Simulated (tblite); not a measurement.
Geometry relaxation, with input and output: C₅H₁₀NPSi (part 1 of 4)

- system: C₅H₁₀NPSi
- method: GFN2-xTB geometry optimisation, gas phase (tblite 0.8.0)

It belongs to a series of runs on one base structure; here: constitutional isomer.

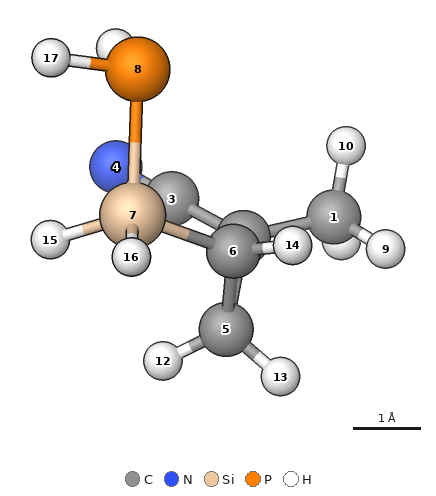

Fig. 1: The starting structure (ball-and-stick view, seen at a tilt; atoms are numbered from 1 in the order of the input). Bond lengths as drawn: C–C 1.46 to 1.53 Å, C–H 1.08 to 1.11 Å, C–N 1.15 Å, C–Si 1.88 Å, H–P 1.41 Å, H–Si 1.48 to 1.49 Å and P–Si 2.22 Å.

Input:
```
{"job": {"kind": "relax", "xc": "GFN2-xTB", "basis": "xTB"}, "charge": 0, "multiplicity": 1}
C     -1.844700     0.949900    -1.085100
C     -1.039400     0.213100    -0.069700
C     -0.921500     0.891100     1.213200
N     -0.833300     1.449000     2.219300
C     -1.156900    -1.306800    -0.015300
C      0.087600    -0.671800    -0.578300
Si     1.708900    -0.887700     0.343100
P      2.917900     0.949700     0.062900
H     -1.933000     0.391900    -2.022500
H     -1.398100     1.919500    -1.308500
H     -2.871400     1.129100    -0.714100
H     -1.138600    -1.803900     0.946100
H     -1.837900    -1.785400    -0.712200
H      0.241400    -0.718700    -1.652300
H      1.470200    -1.094500     1.795400
H      2.450000    -2.046200    -0.191700
H      3.919400     0.652700     1.009900
H      2.170500     1.775300     0.928400
```

The first line tells a small driver script what to run in tblite; the rest is the geometry in Å.

Launched with:
```bash
OMP_NUM_THREADS=1 python <driver script> task.json out
```

The program's output:
```
step      E/eV     max force
  0    -623.29698    1.191
  1    -623.35189    1.940
  2    -623.34794    2.581
  3    -623.39890    0.425
  4    -623.41213    0.472
  5    -623.42451    0.414
  6    -623.42738    0.125
  7    -623.42849    0.086
  8    -623.42937    0.121
  9    -623.43047    0.125
 10    -623.43145    0.090
 11    -623.43229    0.065
 12    -623.43303    0.088
 13    -623.43390    0.102
 14    -623.43492    0.089
 15    -623.43595    0.077
 16    -623.43674    0.060
 17    -623.43729    0.059
 18    -623.43775    0.058
 19    -623.43819    0.048
 20    -623.43859    0.049
 21    -623.43889    0.040
 22    -623.43914    0.051
 23    -623.43938    0.045
 24    -623.43964    0.040
 25    -623.43993    0.049
 26    -623.44026    0.050
 27    -623.44066    0.062
 28    -623.44111    0.049
 29    -623.44150    0.048
 30    -623.44176    0.039
 31    -623.44196    0.046
 32    -623.44217    0.046
 33    -623.44237    0.036
 34    -623.44251    0.025
 35    -623.44259    0.019
 36    -623.44265    0.020
 37    -623.44273    0.029
 38    -623.44282    0.031
 39    -623.44291    0.025
 40    -623.44299    0.021
 41    -623.44304    0.024
 42    -623.44309    0.026
 43    -623.44314    0.017
 44    -623.44319    0.017
 45    -623.44324    0.021
 46    -623.44330    0.031
 47    -623.44336    0.031
 48    -623.44342    0.019
 49    -623.44347    0.016
 50    -623.44353    0.022
 51    -623.44357    0.023
 52    -623.44360    0.014
 53    -623.44362    0.013
 54    -623.44365    0.017
 55    -623.44370    0.029
 56    -623.44377    0.033
 57    -623.44384    0.022
 58    -623.44390    0.017
 59    -623.44394    0.017
 60    -623.44398    0.021
 61    -623.44402    0.018
 62    -623.44406    0.019
 63    -623.44410    0.019
 64    -623.44413    0.017
 65    -623.44416    0.016
 66    -623.44419    0.011
 67    -623.44421    0.010
 68    -623.44424    0.014
 69    -623.44426    0.013
 70    -623.44428    0.011
 71    -623.44430    0.012
 72    -623.44432    0.013
 73    -623.44434    0.012
 74    -623.44434    0.008
```

Trajectory as extended XYZ (Å, eV, eV/Å), 45 of the 75 frames kept, from step=0 to step=74:
```
18
Properties=species:S:1:pos:R:3:forces:R:3 step=0 energy=-623.29698
C    -1.8447    0.9499   -1.0851   -0.9250   0.5270  -0.3400
C    -1.0394    0.2131   -0.0697    0.3160  -0.6300   0.8730
C    -0.9215    0.8911    1.2132    0.2220   0.0720  -0.0880
N    -0.8333    1.4490    2.2193   -0.1120  -0.6050  -1.0200
C    -1.1569   -1.3068   -0.0153   -0.0210   0.3230  -0.3880
C     0.0876   -0.6718   -0.5783   -0.0070  -0.2290   0.5380
Si    1.7089   -0.8877    0.3431    0.2800  -0.2040   0.8510
P     2.9179    0.9497    0.0629    0.3270   0.5800   0.1980
H    -1.9330    0.3919   -2.0225    0.1190   0.0190   0.2300
H    -1.3981    1.9195   -1.3085    0.0010  -0.0100   0.0090
H    -2.8714    1.1291   -0.7141    0.3990  -0.0270  -0.1230
H    -1.1386   -1.8039    0.9461    0.1860   0.1420  -0.0640
H    -1.8379   -1.7854   -0.7122   -0.0070   0.1660   0.0820
H     0.2414   -0.7187   -1.6523   -0.3920   0.1390   0.0100
H     1.4702   -1.0945    1.7954   -0.0690  -0.0910  -0.3200
H     2.4500   -2.0462   -0.1917   -0.1380   0.1290   0.0050
H     3.9194    0.6527    1.0099   -0.4900   0.0830  -0.2490
H     2.1705    1.7753    0.9284    0.3120  -0.3830  -0.2040
18
Properties=species:S:1:pos:R:3:forces:R:3 step=2 energy=-623.34794
C    -1.8705    0.9654   -1.0928    0.8650  -0.3700   0.3540
C    -1.0334    0.1960   -0.0437   -0.5280   0.2180  -1.2150
C    -0.9144    0.8789    1.1846    0.3060   1.1640   2.2830
N    -0.8355    1.4392    2.2038   -0.1430  -1.1180  -2.0830
C    -1.1588   -1.2990   -0.0253   -0.0070  -0.4000   0.3360
C     0.0917   -0.6811   -0.5600    0.3290  -0.1400  -0.0800
Si    1.7205   -0.8938    0.3742    0.2220   0.2370  -0.0960
P     2.9299    0.9710    0.0684   -0.0100  -0.0270  -0.3260
H    -1.9287    0.3922   -2.0142    0.0140  -0.0420   0.0220
H    -1.3982    1.9199   -1.3083   -0.0220   0.0860   0.0020
H    -2.8608    1.1292   -0.7173   -0.5010   0.1440   0.1750
H    -1.1310   -1.7974    0.9414    0.0980   0.1090  -0.1710
H    -1.8391   -1.7785   -0.7099   -0.1420   0.0940  -0.1010
H     0.2250   -0.7124   -1.6488   -0.2580   0.1580   0.3690
H     1.4669   -1.0989    1.7852   -0.1320  -0.1600   0.3190
H     2.4445   -2.0410   -0.1915   -0.0570   0.0570   0.0110
H     3.9003    0.6561    1.0011   -0.1080   0.0410   0.0870
H     2.1827    1.7606    0.9214    0.0730  -0.0520   0.1170
18
Properties=species:S:1:pos:R:3:forces:R:3 step=3 energy=-623.39890
C    -1.8618    0.9615   -1.0888    0.2370  -0.1120   0.1400
C    -1.0388    0.1995   -0.0541   -0.0880  -0.0480  -0.4130
C    -0.9127    0.8826    1.1929    0.0960  -0.0240   0.0310
N    -0.8359    1.4353    2.1962    0.0040  -0.1530  -0.2920
C    -1.1591   -1.3031   -0.0216    0.0660  -0.0270  -0.0080
C     0.0953   -0.6823   -0.5612    0.0220  -0.0700   0.1260
Si    1.7224   -0.8917    0.3732    0.1880   0.1890  -0.0020
P     2.9298    0.9706    0.0656    0.0180   0.0190  -0.2580
H    -1.9286    0.3918   -2.0141    0.0310  -0.0170   0.0590
H    -1.3984    1.9208   -1.3083   -0.0060   0.0550   0.0130
H    -2.8655    1.1306   -0.7157   -0.1460   0.0790   0.0550
H    -1.1301   -1.7963    0.9395    0.0920   0.0330   0.0130
H    -1.8404   -1.7777   -0.7109   -0.0990   0.0730  -0.0610
H     0.2228   -0.7110   -1.6453   -0.2180   0.1160   0.2170
H     1.4658   -1.1002    1.7880   -0.1120  -0.1410   0.2310
H     2.4440   -2.0405   -0.1913   -0.0470   0.0530   0.0110
H     3.8994    0.6564    1.0019   -0.1210   0.0440   0.0540
H     2.1833    1.7602    0.9225    0.0840  -0.0680   0.0830
18
Properties=species:S:1:pos:R:3:forces:R:3 step=5 energy=-623.42451
C    -1.8569    0.9606   -1.0840   -0.1260   0.0660  -0.0810
C    -1.0416    0.1940   -0.0678    0.1570  -0.0400   0.1090
C    -0.9055    0.8736    1.1795   -0.0320  -0.2240  -0.3470
N    -0.8355    1.4258    2.1787    0.0760   0.1150   0.2030
C    -1.1581   -1.3064   -0.0235    0.0210  -0.0340  -0.0370
C     0.1007   -0.6890   -0.5500   -0.0510   0.0350   0.0140
Si    1.7360   -0.8818    0.3832   -0.0500   0.1000   0.0040
P     2.9347    0.9786    0.0514   -0.0060  -0.0050  -0.1250
H    -1.9255    0.3909   -2.0082   -0.0040  -0.0010  -0.0170
H    -1.3989    1.9238   -1.3071    0.0020  -0.0050   0.0380
H    -2.8700    1.1353   -0.7134    0.1000   0.0110  -0.0030
H    -1.1224   -1.7917    0.9381    0.0070  -0.0210   0.0890
H    -1.8463   -1.7710   -0.7137   -0.0270   0.0010  -0.0360
H     0.2046   -0.7020   -1.6307   -0.0290   0.0230   0.0090
H     1.4579   -1.1105    1.7988   -0.0470  -0.0830   0.0960
H     2.4395   -2.0356   -0.1906   -0.0040   0.0340   0.0160
H     3.8861    0.6603    1.0024   -0.0190   0.0310   0.0260
H     2.1924    1.7515    0.9254    0.0320  -0.0030   0.0400
18
Properties=species:S:1:pos:R:3:forces:R:3 step=7 energy=-623.42849
C    -1.8585    0.9620   -1.0853    0.0140  -0.0100  -0.0230
C    -1.0383    0.1915   -0.0697   -0.0020  -0.0100  -0.0020
C    -0.9037    0.8681    1.1731   -0.0030   0.0040   0.0540
N    -0.8329    1.4229    2.1732    0.0590  -0.0120  -0.0220
C    -1.1573   -1.3095   -0.0245    0.0090  -0.0230   0.0120
C     0.1012   -0.6899   -0.5471   -0.0160   0.0070  -0.0330
Si    1.7373   -0.8759    0.3870   -0.0760   0.0130   0.0380
P     2.9359    0.9811    0.0436   -0.0100   0.0070  -0.0010
H    -1.9250    0.3906   -2.0077   -0.0200   0.0070  -0.0440
H    -1.3990    1.9246   -1.3053    0.0070   0.0010   0.0220
H    -2.8681    1.1371   -0.7125    0.0390   0.0080   0.0160
H    -1.1201   -1.7911    0.9406   -0.0190  -0.0180   0.0320
H    -1.8488   -1.7691   -0.7157    0.0060  -0.0140  -0.0070
H     0.1987   -0.6987   -1.6268    0.0250   0.0000  -0.0500
H     1.4540   -1.1166    1.8048   -0.0210  -0.0480   0.0090
H     2.4379   -2.0325   -0.1895   -0.0120   0.0540   0.0290
H     3.8815    0.6628    1.0030   -0.0080   0.0260  -0.0220
H     2.1964    1.7488    0.9272    0.0270   0.0070  -0.0090
18
Properties=species:S:1:pos:R:3:forces:R:3 step=8 energy=-623.42937
C    -1.8587    0.9620   -1.0863    0.0570  -0.0320   0.0050
C    -1.0372    0.1910   -0.0699   -0.0600  -0.0100  -0.0380
C    -0.9038    0.8667    1.1727    0.0130   0.0470   0.1110
N    -0.8305    1.4226    2.1725    0.0500  -0.0400  -0.0640
C    -1.1568   -1.3110   -0.0243   -0.0010  -0.0070   0.0180
C     0.1006   -0.6896   -0.5478    0.0010  -0.0150  -0.0340
Si    1.7350   -0.8742    0.3883   -0.0470  -0.0060   0.0430
P     2.9357    0.9815    0.0418   -0.0140   0.0050   0.0290
H    -1.9255    0.3907   -2.0090   -0.0190   0.0140  -0.0350
H    -1.3988    1.9248   -1.3042    0.0110   0.0020   0.0120
H    -2.8663    1.1377   -0.7119    0.0060   0.0080   0.0200
H    -1.1204   -1.7917    0.9423   -0.0170  -0.0070  -0.0060
H    -1.8491   -1.7693   -0.7164    0.0160  -0.0130   0.0100
H     0.1985   -0.6981   -1.6275    0.0240  -0.0030  -0.0430
H     1.4526   -1.1191    1.8065   -0.0190  -0.0380  -0.0070
H     2.4374   -2.0304   -0.1885   -0.0180   0.0600   0.0330
H     3.8806    0.6640    1.0027   -0.0070   0.0230  -0.0340
H     2.1978    1.7487    0.9275    0.0250   0.0120  -0.0190
18
Properties=species:S:1:pos:R:3:forces:R:3 step=10 energy=-623.43145
C    -1.8569    0.9607   -1.0889    0.0430  -0.0210   0.0400
C    -1.0376    0.1887   -0.0709   -0.0800  -0.0180  -0.0370
C    -0.9032    0.8634    1.1731    0.0340   0.0420   0.0420
N    -0.8210    1.4214    2.1710    0.0370  -0.0380  -0.0410
C    -1.1561   -1.3144   -0.0236   -0.0170   0.0310  -0.0050
C     0.0990   -0.6898   -0.5512    0.0110  -0.0390   0.0010
Si    1.7270   -0.8699    0.3939    0.0260  -0.0100   0.0210
P     2.9338    0.9822    0.0389   -0.0360  -0.0190   0.0410
H    -1.9280    0.3922   -2.0141   -0.0050   0.0320   0.0080
H    -1.3973    1.9250   -1.3010    0.0260  -0.0110  -0.0110
H    -2.8614    1.1393   -0.7094   -0.0370   0.0010   0.0070
H    -1.1220   -1.7934    0.9458   -0.0040   0.0120  -0.0700
H    -1.8487   -1.7707   -0.7172    0.0180  -0.0220   0.0290
H     0.1996   -0.6971   -1.6318    0.0090  -0.0130   0.0050
H     1.4479   -1.1280    1.8104   -0.0270  -0.0160  -0.0110
H     2.4350   -2.0215   -0.1838   -0.0130   0.0420   0.0260
H     3.8785    0.6683    0.9998    0.0140   0.0050  -0.0330
H     2.2026    1.7498    0.9271   -0.0010   0.0430  -0.0140
18
Properties=species:S:1:pos:R:3:forces:R:3 step=12 energy=-623.43303
C    -1.8547    0.9594   -1.0891   -0.0470   0.0320   0.0120
C    -1.0413    0.1857   -0.0722    0.0260   0.0050   0.0190
C    -0.9008    0.8616    1.1727    0.0230  -0.0230  -0.0820
N    -0.8104    1.4192    2.1693    0.0390   0.0010   0.0290
C    -1.1568   -1.3154   -0.0239   -0.0170   0.0060  -0.0320
C     0.0981   -0.6921   -0.5535   -0.0030  -0.0030   0.0290
Si    1.7216   -0.8669    0.4000    0.0150   0.0080   0.0000
P     2.9298    0.9816    0.0390   -0.0360  -0.0130   0.0050
H    -1.9302    0.3957   -2.0175    0.0060   0.0280   0.0330
H    -1.3943    1.9242   -1.2989    0.0310  -0.0210  -0.0090
H    -2.8589    1.1407   -0.7073   -0.0260   0.0010  -0.0140
H    -1.1234   -1.7942    0.9446    0.0080   0.0000  -0.0380
H    -1.8474   -1.7736   -0.7162   -0.0130  -0.0370  -0.0020
H     0.2011   -0.6973   -1.6348   -0.0010  -0.0220   0.0440
H     1.4421   -1.1363    1.8130   -0.0350  -0.0030   0.0100
H     2.4327   -2.0119   -0.1784    0.0210  -0.0130   0.0020
H     3.8780    0.6720    0.9955    0.0350  -0.0100  -0.0120
H     2.2062    1.7539    0.9261   -0.0240   0.0650   0.0080
18
Properties=species:S:1:pos:R:3:forces:R:3 step=13 energy=-623.43390
C    -1.8544    0.9594   -1.0886   -0.0710   0.0480  -0.0070
C    -1.0433    0.1842   -0.0728    0.0700   0.0200   0.0300
C    -0.8986    0.8608    1.1714    0.0140  -0.0400  -0.0930
N    -0.8037    1.4173    2.1681    0.0400   0.0110   0.0400
C    -1.1576   -1.3156   -0.0248   -0.0110  -0.0190  -0.0340
C     0.0977   -0.6937   -0.5538   -0.0110   0.0210   0.0300
Si    1.7196   -0.8652    0.4035   -0.0100   0.0040   0.0000
P     2.9266    0.9810    0.0395   -0.0230   0.0100  -0.0070
H    -1.9312    0.3984   -2.0183    0.0060   0.0140   0.0300
H    -1.3917    1.9232   -1.2982    0.0250  -0.0140  -0.0020
H    -2.8588    1.1414   -0.7065   -0.0170   0.0070  -0.0200
H    -1.1239   -1.7945    0.9423    0.0100  -0.0130   0.0020
H    -1.8471   -1.7762   -0.7156   -0.0310  -0.0380  -0.0280
H     0.2019   -0.6980   -1.6351    0.0000  -0.0240   0.0470
H     1.4379   -1.1407    1.8145   -0.0360   0.0030   0.0170
H     2.4319   -2.0071   -0.1754    0.0380  -0.0400  -0.0110
H     3.8786    0.6737    0.9926    0.0330  -0.0120  -0.0080
H     2.2074    1.7580    0.9257   -0.0270   0.0620   0.0120
18
Properties=species:S:1:pos:R:3:forces:R:3 step=15 energy=-623.43595
C    -1.8560    0.9616   -1.0870   -0.0290   0.0300  -0.0230
C    -1.0454    0.1815   -0.0748    0.0500   0.0200   0.0010
C    -0.8917    0.8584    1.1668    0.0070  -0.0200   0.0040
N    -0.7845    1.4116    2.1645    0.0340  -0.0010  -0.0020
C    -1.1604   -1.3174   -0.0288   -0.0010  -0.0470  -0.0040
C     0.0963   -0.6966   -0.5530   -0.0130   0.0340   0.0080
Si    1.7138   -0.8616    0.4125   -0.0300  -0.0320   0.0060
P     2.9175    0.9808    0.0408    0.0090   0.0630  -0.0020
H    -1.9334    0.4058   -2.0186   -0.0040  -0.0250   0.0030
H    -1.3839    1.9203   -1.2965   -0.0050   0.0240   0.0120
H    -2.8602    1.1442   -0.7055   -0.0030   0.0290  -0.0150
H    -1.1246   -1.7961    0.9370    0.0030  -0.0320   0.0580
H    -1.8482   -1.7850   -0.7161   -0.0330  -0.0080  -0.0560
H     0.2037   -0.7013   -1.6330    0.0100  -0.0210   0.0150
H     1.4250   -1.1517    1.8191   -0.0310   0.0180   0.0190
H     2.4324   -1.9973   -0.1685    0.0480  -0.0580  -0.0180
H     3.8819    0.6773    0.9844    0.0020  -0.0050  -0.0140
H     2.2091    1.7720    0.9251   -0.0110   0.0300   0.0080
18
Properties=species:S:1:pos:R:3:forces:R:3 step=17 energy=-623.43729
C    -1.8579    0.9644   -1.0869    0.0340  -0.0110  -0.0050
C    -1.0451    0.1807   -0.0767   -0.0420  -0.0160  -0.0140
C    -0.8865    0.8558    1.1643    0.0080   0.0040   0.0580
N    -0.7698    1.4077    2.1620    0.0240  -0.0140  -0.0270
C    -1.1624   -1.3209   -0.0313   -0.0020  -0.0090   0.0220
C     0.0947   -0.6971   -0.5521    0.0010  -0.0180  -0.0090
Si    1.7091   -0.8612    0.4184    0.0200  -0.0330  -0.0050
P     2.9117    0.9841    0.0418   -0.0030   0.0350   0.0070
H    -1.9352    0.4092   -2.0185   -0.0100  -0.0270  -0.0080
H    -1.3793    1.9200   -1.2949   -0.0280   0.0370   0.0090
H    -2.8618    1.1479   -0.7057    0.0070   0.0360  -0.0070
H    -1.1249   -1.7990    0.9362   -0.0130  -0.0150   0.0160
H    -1.8506   -1.7909   -0.7194    0.0100   0.0320  -0.0180
H     0.2056   -0.7048   -1.6307    0.0130  -0.0130  -0.0180
H     1.4146   -1.1576    1.8233   -0.0210   0.0250   0.0040
H     2.4355   -1.9943   -0.1649    0.0210  -0.0240   0.0020
H     3.8841    0.6794    0.9782   -0.0220   0.0080  -0.0160
H     2.2094    1.7831    0.9253    0.0030   0.0040   0.0100
18
Properties=species:S:1:pos:R:3:forces:R:3 step=18 energy=-623.43775
C    -1.8580    0.9652   -1.0872    0.0350  -0.0180   0.0040
C    -1.0455    0.1802   -0.0772   -0.0520  -0.0260  -0.0030
C    -0.8849    0.8546    1.1643    0.0050  -0.0010   0.0360
N    -0.7648    1.4067    2.1613    0.0230  -0.0100  -0.0170
C    -1.1630   -1.3225   -0.0316   -0.0030   0.0110   0.0180
C     0.0942   -0.6974   -0.5520    0.0070  -0.0380  -0.0070
Si    1.7080   -0.8622    0.4198    0.0370  -0.0150  -0.0120
P     2.9100    0.9862    0.0422   -0.0180   0.0050   0.0030
H    -1.9359    0.4093   -2.0187   -0.0080  -0.0160  -0.0040
H    -1.3787    1.9210   -1.2941   -0.0280   0.0250   0.0040
H    -2.8619    1.1501   -0.7061    0.0130   0.0300  -0.0070
H    -1.1254   -1.8004    0.9368   -0.0190  -0.0050  -0.0130
H    -1.8512   -1.7918   -0.7212    0.0240   0.0380   0.0040
H     0.2066   -0.7063   -1.6305    0.0090  -0.0100  -0.0180
H     1.4109   -1.1584    1.8248   -0.0150   0.0260  -0.0060
H     2.4373   -1.9946   -0.1640    0.0090  -0.0090   0.0120
H     3.8843    0.6801    0.9760   -0.0230   0.0120  -0.0110
H     2.2094    1.7866    0.9257    0.0040  -0.0010   0.0150
18
Properties=species:S:1:pos:R:3:forces:R:3 step=20 energy=-623.43859
C    -1.8572    0.9661   -1.0878    0.0010  -0.0080   0.0110
C    -1.0482    0.1777   -0.0776    0.0050  -0.0110   0.0190
C    -0.8817    0.8514    1.1646   -0.0030  -0.0160  -0.0230
N    -0.7533    1.4044    2.1598    0.0200   0.0000   0.0110
C    -1.1645   -1.3247   -0.0315    0.0010   0.0210  -0.0040
C     0.0934   -0.7002   -0.5520    0.0080  -0.0330   0.0050
Si    1.7076   -0.8642    0.4222    0.0210   0.0200  -0.0170
P     2.9052    0.9903    0.0428   -0.0360  -0.0320  -0.0110
H    -1.9378    0.4091   -2.0191    0.0030   0.0110   0.0100
H    -1.3790    1.9238   -1.2923   -0.0110  -0.0140  -0.0050
H    -2.8610    1.1558   -0.7073    0.0170   0.0080  -0.0050
H    -1.1275   -1.8034    0.9371   -0.0240   0.0030  -0.0330
H    -1.8511   -1.7916   -0.7243    0.0190   0.0230   0.0160
H     0.2089   -0.7099   -1.6309   -0.0070  -0.0080   0.0040
H     1.4029   -1.1588    1.8270    0.0000   0.0270  -0.0250
H     2.4412   -1.9952   -0.1612   -0.0010   0.0060   0.0220
H     3.8834    0.6824    0.9711   -0.0150   0.0160   0.0010
H     2.2098    1.7934    0.9276    0.0000  -0.0120   0.0230
18
Properties=species:S:1:pos:R:3:forces:R:3 step=22 energy=-623.43914
C    -1.8563    0.9662   -1.0873   -0.0110   0.0030   0.0060
C    -1.0498    0.1754   -0.0773    0.0490   0.0150   0.0020
C    -0.8791    0.8486    1.1643    0.0050  -0.0050  -0.0140
N    -0.7432    1.4020    2.1584    0.0140  -0.0020   0.0090
C    -1.1654   -1.3253   -0.0318    0.0050  -0.0040  -0.0120
C     0.0935   -0.7041   -0.5517    0.0020   0.0080   0.0040
Si    1.7081   -0.8643    0.4234   -0.0200   0.0120  -0.0080
P     2.8995    0.9915    0.0427   -0.0160  -0.0040  -0.0080
H    -1.9389    0.4098   -2.0187    0.0080   0.0110   0.0080
H    -1.3794    1.9246   -1.2913    0.0140  -0.0240  -0.0070
H    -2.8595    1.1604   -0.7082    0.0030  -0.0090   0.0080
H    -1.1305   -1.8054    0.9352   -0.0210  -0.0070  -0.0020
H    -1.8501   -1.7905   -0.7257   -0.0130  -0.0010  -0.0100
H     0.2099   -0.7130   -1.6307   -0.0130  -0.0090   0.0130
H     1.3968   -1.1579    1.8270    0.0090   0.0240  -0.0220
H     2.4439   -1.9947   -0.1574    0.0040   0.0040   0.0200
H     3.8817    0.6853    0.9672   -0.0120   0.0130  -0.0020
H     2.2103    1.7976    0.9302   -0.0050  -0.0250   0.0160
```

Time and hardware: the GFN2-xTB geometry optimisation behind this (18 atoms in its input) took 5.9 s on one thread of Intel Xeon at 2.5 GHz, with a peak memory of 0.18 GiB. The host was shared with other jobs, which can slow a run.
